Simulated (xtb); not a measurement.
**SnSiH3BrO (SMILES [SiH3][O][Sn][Br]): GFN2-xTB**

We compute an optimisation with harmonic vibrations of SnSiH3BrO. 

The results are computed with xtb 6.7.1.

3 further runs of the same task are left out: 3 set aside as unsound or not needed.

**1. The molecule**

The species is SnSiH3BrO (7 atoms), meant as a singlet with charge 0. As SMILES, `[SiH3][O][Sn][Br]`. The shape comes from a force field and isn't a relaxed structure. This is one conformer, not always the lowest. The run starts from this shape.

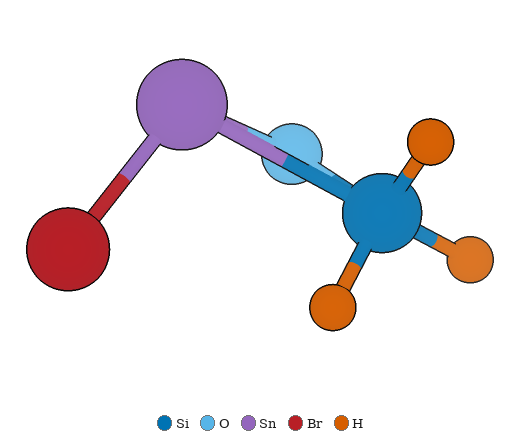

The structure, seen from a chosen angle (silicon blue, oxygen blue, tin purple, bromine red, hydrogen orange).

**2. An optimisation with harmonic vibrations at GFN2-xTB**

input.inp

```
$chrg 0
$spin 0
$end
```

mol.coord

```
$coord
      0.380023923662      1.689037210191      0.416873583092  si
     -0.192563092099     -0.754945586788      2.378976218291  o
      0.877399839664     -3.742602589821      0.405724198957  sn
     -2.256144020191     -4.895146553231     -2.764669320328  br
     -1.239093419917      1.462648020460     -1.940748729991  h
     -0.484903723579      4.138878158155      1.684123922266  h
      3.031120703900      1.973629964559     -0.266640356185  h
$end
```

Started as:

```sh
xtb mol.coord --input input.inp --ohess --json -P 1 > out.txt 2> xtb.err
```

Standard output:

```text
* xtb version 6.7.1
[...]
          :  # basis functions                  37          :
[...]
          :  # electrons                        24          :
[...]
          :  Hamiltonian                  GFN2-xTB          :
[...]
          :  net charge                          0          :
          :  unpaired electrons                  0          :
[...]
   *** convergence criteria satisfied after 19 iterations ***
[...]
   *** GEOMETRY OPTIMIZATION CONVERGED AFTER 16 ITERATIONS ***
[...]
   *** convergence criteria satisfied after 3 iterations ***
[...]
         ::                     SUMMARY                     ::
         :::::::::::::::::::::::::::::::::::::::::::::::::::::
         :: total energy             -13.699243139756 Eh    ::
         :: gradient norm              0.000489945504 Eh/a0 ::
         :: HOMO-LUMO gap              3.643574074220 eV    ::
         ::.................................................::
         :: SCC energy               -13.743916802789 Eh    ::
         :: -> isotropic ES            0.030245027754 Eh    ::
         :: -> anisotropic ES         -0.003425894881 Eh    ::
         :: -> anisotropic XC         -0.018672233578 Eh    ::
         :: -> dispersion             -0.005864280693 Eh    ::
         :: repulsion energy           0.044673663033 Eh    ::
         :: add. restraining           0.000000000000 Eh    ::
         :: total charge              -0.000000000000 e     ::
         :::::::::::::::::::::::::::::::::::::::::::::::::::::
[...]
        12        2.0000           -0.4011778             -10.9166 (HOMO)
        13                         -0.2672788              -7.2730 (LUMO)
[...]
     #   Z          covCN         q      C6AA      α(0)
     1  14 si       3.549     0.514    98.709    19.139
     2   8 o        1.534    -0.542    23.909     6.596
     3  50 sn       1.618     0.524   437.226    44.988
     4  35 br       0.831    -0.164   189.313    22.184
     5   1 h        0.919    -0.103     5.678     3.727
     6   1 h        0.918    -0.116     6.169     3.884
     7   1 h        0.918    -0.113     6.062     3.851
[...]
     #   Z sym  total        # sym  WBO       # sym  WBO       # sym  WBO
 ---------------------------------------------------------------------------
     1  14 si   3.879 --     2 o    1.142     5 h    0.894     7 h    0.890
                             6 h    0.889
     2   8 o    2.251 --     1 si   1.142     3 sn   1.007
     3  50 sn   2.465 --     4 br   1.389     2 o    1.007
     4  35 br   1.420 --     3 sn   1.389
     5   1 h    0.989 --     1 si   0.894
     6   1 h    0.986 --     1 si   0.889
     7   1 h    0.987 --     1 si   0.890
 ---------------------------------------------------------------------------
[...]
molecular dipole:
                 x           y           z       tot (Debye)
 q only:        0.208      -0.904       0.764
   full:        1.191      -0.517       2.810       7.869
molecular quadrupole (traceless):
[...]
 projected vibrational frequencies (cm⁻¹)
Molecule has no symmetry elements
It seems to be the C1 point group
eigval :       -0.00     0.00     0.00     0.00     0.00     0.00
eigval :       26.09    47.98   110.57   144.98   244.49   273.79
eigval :      611.38   623.11   780.01   784.35   822.19   920.91
eigval :     2227.29  2237.81  2273.83
 reduced masses (amu)
   1:102.00   2: 85.58   3: 70.08   4: 62.76   5: 71.94   6: 57.19   7:  3.17   8: 53.25
[...]
         ::                  THERMODYNAMIC                  ::
         :::::::::::::::::::::::::::::::::::::::::::::::::::::
         :: total free energy         -13.706760503910 Eh   ::
         ::.................................................::
         :: total energy              -13.699243139755 Eh   ::
         :: zero point energy           0.027631370598 Eh   ::
         :: G(RRHO) w/o ZPVE           -0.035148734753 Eh   ::
         :: G(RRHO) contrib.           -0.007517364155 Eh   ::
         :::::::::::::::::::::::::::::::::::::::::::::::::::::
[...]
          | TOTAL ENERGY              -13.699243139755 Eh   |
          | TOTAL ENTHALPY            -13.663203186896 Eh   |
          | TOTAL FREE ENERGY         -13.706760503910 Eh   |
          | GRADIENT NORM               0.000489707749 Eh/α |
[...]
```

Standard error:

```text
normal termination of xtb
```

Run time: 0.36 s. Hardware: 1 thread of Intel Xeon Platinum 8488C (Sapphire Rapids), shared host.

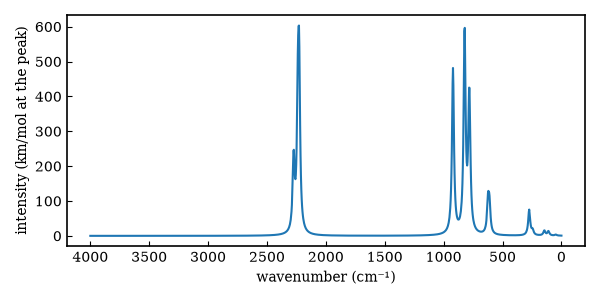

Harmonic infrared spectrum, unscaled, lines broadened by 10 cm⁻¹.

**3. Results**

Level: GFN2-xTB.

| quantity | value |
| --- | --- |
| total energy at the end | -13.69924 Eh |
| dipole moment | 7.87 D |
| HOMO energy | -10.92 eV |
| LUMO energy | -7.27 eV |
| HOMO–LUMO gap | 3.64 eV |
| dispersion energy | -15.40 kJ/mol |
| mean polarisability (D4 model) | 104.4 bohr³ |
| lowest harmonic wavenumber | 26 cm⁻¹ |
| highest harmonic wavenumber | 2274 cm⁻¹ |
| zero-point energy | 72.5 kJ/mol |

**Reading.** At the final geometry: Bond lengths: Si1–O2 1.622 Å, O2–Sn3 2.026 Å, Sn3–Br4 2.518 Å, Si1–H5 1.459 Å, Si1–H6 1.463 Å, Si1–H7 1.463 Å. Angles: Si1–O2–Sn3 172.2°, O2–Sn3–Br4 98.8°, O2–Si1–H5 108.9°, O2–Si1–H6 106.0°, O2–Si1–H7 106.3°, H5–Si1–H6 111.6°, H5–Si1–H7 112.2°, H6–Si1–H7 111.5°. All 15 modes are real, though the softest (26 cm⁻¹) is within numerical noise.
